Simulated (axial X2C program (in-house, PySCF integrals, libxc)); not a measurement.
## Relativistic diatomic calculation for CrNa⁻

- system: CrNa⁻, single determinant with M_S = 2 and |Λ| = 0 (not the lowest found).
- method: PBE0, spin-free X2C-1e, Cr dyall-acv3z, Na dyall-av3z (cores contracted) (axial X2C program (in-house, PySCF integrals, libxc))

## Input
```
{"zs": [24, 11], "q": -1, "bas": ["dyall-acv3z", "dyall-av3z"], "levels": ["PBE0", "HF", "PW91"], "cc": true, "r0": 2.77, "thr": -1.0, "nmax": 90, "npts": 10, "nst": 2, "ntry": 6}
```

The line is the task of a batch: nuclear charges, charge, bases, the levels to run, a first guess of the distance and further settings. This report covers PBE0 without spin-orbit coupling. The log is that of the reference distance 3.233 Å, started from orbitals converged before.

The run was one of a batch that the task file lists, launched with:
```bash
python <driver script> task.json out
```

## Log
```
spin-free X2C-1e  PBE0
basis functions 200  fitting functions 1057  grid points 5090
iter        total energy     max residual
   1      -1213.031359702     5.23e-05
   2      -1213.031359816     1.14e-04
   3      -1213.031359982     4.00e-05
   4      -1213.031360023     2.13e-05
   5      -1213.031360047     1.67e-05
   6      -1213.031360063     9.56e-06
   7      -1213.031360071     6.91e-06
converged
one-electron -1766.96582308  Coulomb 574.18383133  exact exchange -15.53621846  xc functional -47.92465115  nuclear repulsion 43.21150129
```

## The points of the curve

| R (Å) | E (hartree) | dipole (D; origin at the first atom, positive when the second is positive) | highest filled (eV) | lowest empty (eV) |
| --- | --- | --- | --- | --- |
| 3.039 | −1213.031548 | −8.54 | 0.45 | 1.22 |
| 3.136 | −1213.031608 | −8.47 | 0.44 | 1.22 |
| 3.233 | −1213.031360 | −8.39 | 0.43 | 1.23 |
| 3.346 | −1213.030796 | −8.32 | 0.41 | 1.23 |
| 3.459 | −1213.030006 | −8.25 | 0.40 | 1.23 |
| 3.605 | −1213.028776 | −8.15 | 0.38 | 1.24 |

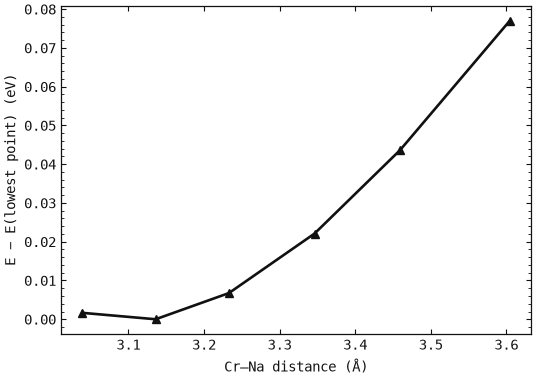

**Figure 1.** Energy at 6 bond lengths, for one set of occupations held fixed; the line joins the points. The lowest point is at 3.14 Å; the points are too few or too rough near it for spectroscopic constants. The lowest point lies 0.52 eV below Cr + Na⁻.

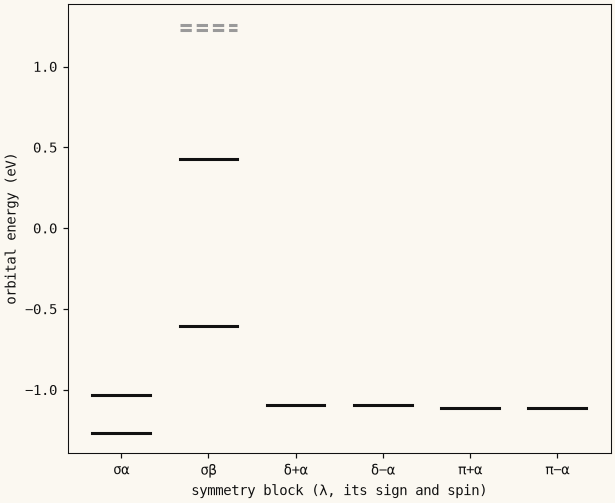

**Figure 2.** Orbital energies near the frontier at 3.23 Å, filled (solid) and empty (dashed); a label such as π−α means λ = −1 and α spin. The highest filled orbital (σβ; 47 % Na p, 22 % Cr s) lies at 0.43 eV, the lowest empty one (σβ; 53 % Na p, 36 % Na s) at 1.23 eV. A filled level above zero is held only by the finite basis .

## Results in brief

- outcome: converged; a filled level lies above zero
- largest ⟨S²⟩ along the curve: 7.06
- hardware: 1 thread of INTEL XEON PLATINUM @ 2.10GHz (Emerald Rapids), 24 GiB of memory available, shared host
- wall time: 5.9 s
- peak memory: 0.58 GiB

## Notes

The highest filled level (PBE0, up to 0.45 eV) lies above zero. That is common for anions, where the functional's self-interaction leaves the outer electrons unbound; only the finite basis holds them, so such levels depend on it. ⟨S²⟩ reaches 7.06 where a pure state of this multiplicity has 6.00, so the determinant is spin-contaminated. To bear in mind: 6 of the 10 points asked for were kept.
